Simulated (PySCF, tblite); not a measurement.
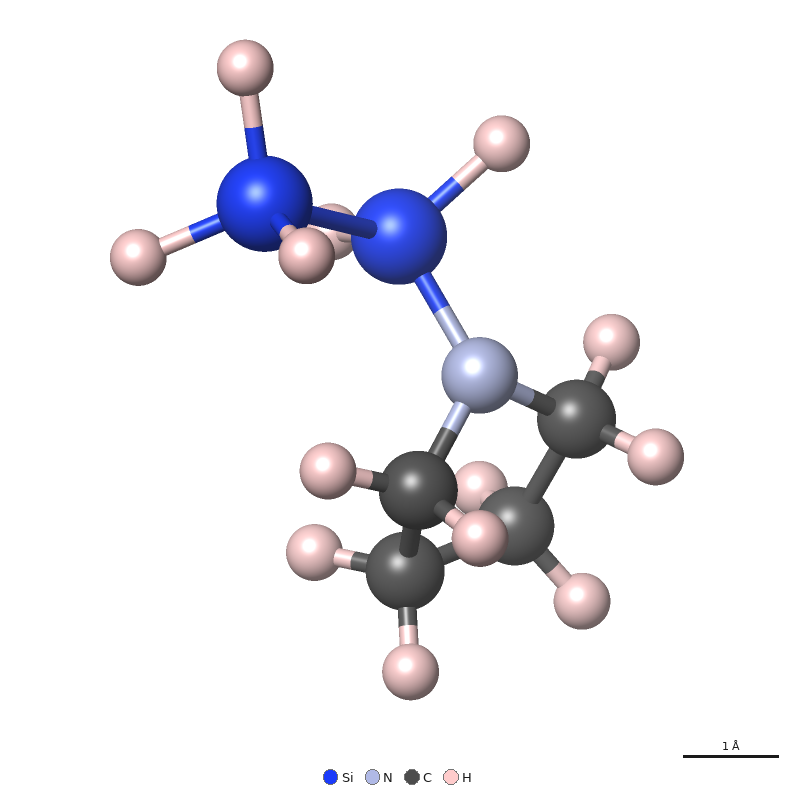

The picture shows a molecular structure as a ball-and-stick model.

The geometry was computed by an optimisation with GFN2-xTB. A GFN2-xTB frequency run at this geometry shows a minimum.

Question: What is the molecular formula?

Answer: C₄H₁₃NSi₂, 20 atoms: 4 carbon, 13 hydrogen, 1 nitrogen and 2 silicon.

Question: What is the point group of this geometry?

Answer: C1.

Question: Count the bonded pairs by element.

Answer: 8 C–H, 5 Si–H, 3 C–C, 2 C–N, 1 Si–Si, 1 N–Si.

Question: Write the SMILES.

Answer: [SiH3][SiH2]N1CCCC1

The parts below concern this one geometry. Atoms keep their numbers from picture to picture.

Geometry

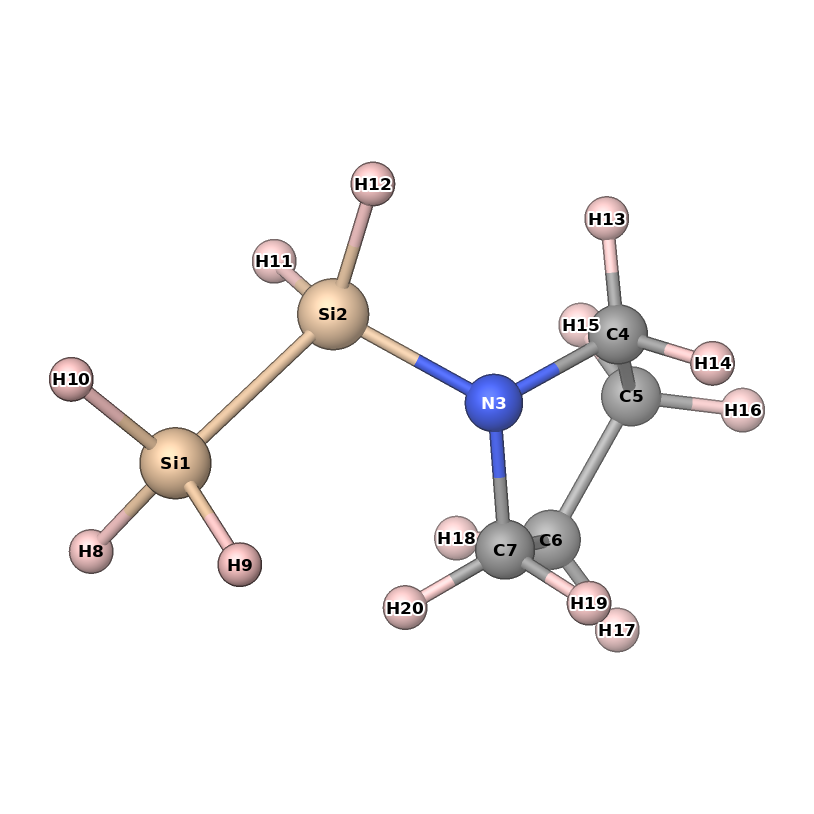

C6 lies behind C7. The molecule seen a little off the C7–C6 bond, C7 in front. Depth is shown by fading: the farther an atom, the more it takes the colour of the background. A GFN2-xTB frequency run at this geometry shows a minimum.

Question: What is the torsion angle N3–C7–C6–C5? The sign is positive where the front bond must turn clockwise to cover the back bond.

Answer: 27°, synperiplanar.

NMR shielding

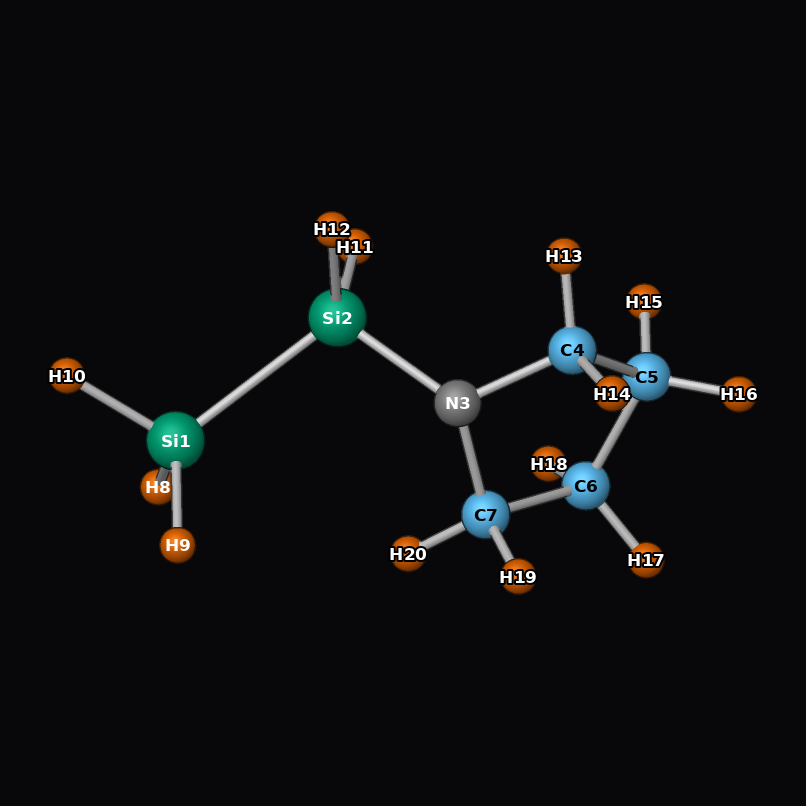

The questions are on isotropic NMR shieldings of the Si atoms. A GFN2-xTB frequency run at this geometry shows a minimum. Properties computed with GIAO PBE0/pcSseg-1 NMR shielding, non-relativistic, gas phase (PySCF 2.14.0).

Give the isotropic NMR shieldings of the Si atoms atom by atom.

```csv
atom,σ (ppm)
Si1,471.6
Si2,395.8
```

Charges

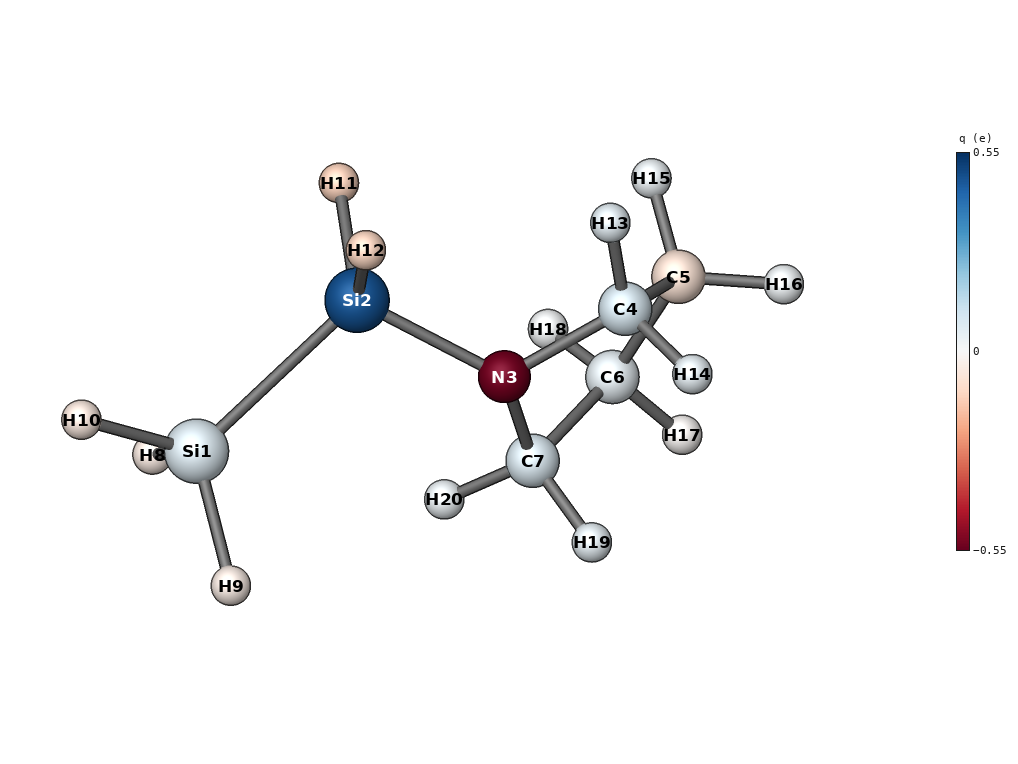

Atoms are coloured by their ESP-fitted charges. A GFN2-xTB frequency run at this geometry shows a minimum. Method: PBE0/pcSseg-1, gas phase (PySCF 2.14.0).

Give the ESP-fitted charges atom by atom.

```csv
atom,value (e)
Si1,0.07
Si2,0.48
N3,−0.53
C4,0.08
C5,−0.08
C6,0.05
C7,0.08
H8,−0.05
H9,−0.04
H10,−0.05
H11,−0.12
H12,−0.12
H13,0.05
H14,0.05
H15,0.03
H16,0.02
H17,−0.01
H18,0.01
H19,0.05
H20,0.03
```

Electronic properties

A GFN2-xTB frequency run at this geometry shows a minimum. Level of theory: PBE0/pcSseg-1, gas phase (PySCF 2.14.0).

Predict the main results.

- dipole moment: 1.29 D
- HOMO energy (Kohn–Sham orbital): −6.43 eV
- LUMO energy (Kohn–Sham orbital): −0.15 eV
- HOMO–LUMO gap: 6.28 eV

Ring current

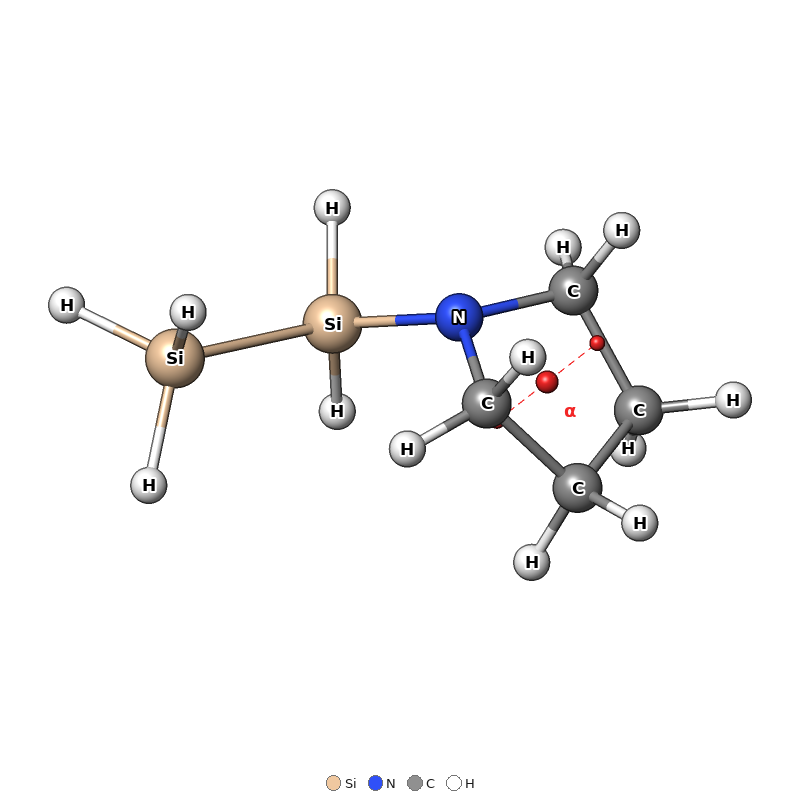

The small points mark where nucleus-independent chemical shifts (NICS) were computed: at the centre of each lettered ring and 1 Å above and below it. A GFN2-xTB frequency run at this geometry shows a minimum. Properties computed with GIAO PBE0/pcSseg-1 NMR shielding, non-relativistic, gas phase (PySCF 2.14.0).

Give NICS(0), NICS(1) and the out-of-plane component NICS(1)zz for each ring (means of the two sides).

```tsv
ring	members	NICS(0)	NICS(1)	NICS(1)zz
α	C4N	−6.5	−4.2	−6.6
```

Values in ppm.

Question: What do the values say about the ring currents?

Answer: Ring α: weak, as in a non-aromatic ring. NICS is one index among several.

The geometry is semi-empirical. Around Si such bond lengths and angles can be off by a tenth of an ångström or more and by several degrees, and values that hang on the shape move with them.

Cost: one of the runs behind this, the PBE0/pcSseg-1 NMR shielding run (20 atoms in its input), took 70 s of wall time on one thread (processor not recorded).
